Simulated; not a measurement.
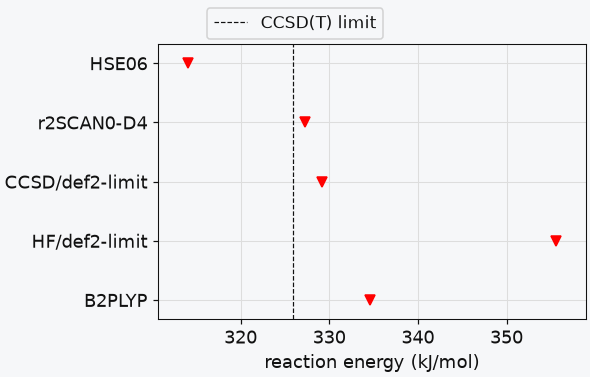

Electronic reaction energy of C₂H₉BOSi (CCBO[SiH3]) → C₂H₉BOSi (B[SiH](C)CO) (SMILES in brackets) at several levels (functionals in def2-TZVPP unless a basis is named), isolated molecules at PBE0-D4 triple-zeta geometries, minima by their frequencies, no zero-point or thermal terms. The line is frozen-core CCSD(T) at the basis limit (MP2 extrapolated from triple and quadruple zeta, plus CCSD(T) less MP2 in a smaller set). B2PLYP holds a correlation term that converges slowly with the basis, so part of the distance to the limit is basis error. No dispersion term is added to HSE06 and B2PLYP.

**What range do the values span, the line included?**

From 314.0 kJ/mol (HSE06) to 355.6 kJ/mol (HF/def2-limit).

**What do zero-point energy and temperature add?**

Zero-point change −1.0 kJ/mol; at 298.15 K and 1 bar the CCSD(T) limit plus thermal terms gives an enthalpy of reaction of 326.8 and a free energy of 325.7 kJ/mol (harmonic PBE0-D4 modes, ideal gas).

Caveats: one conformer of each flexible molecule.
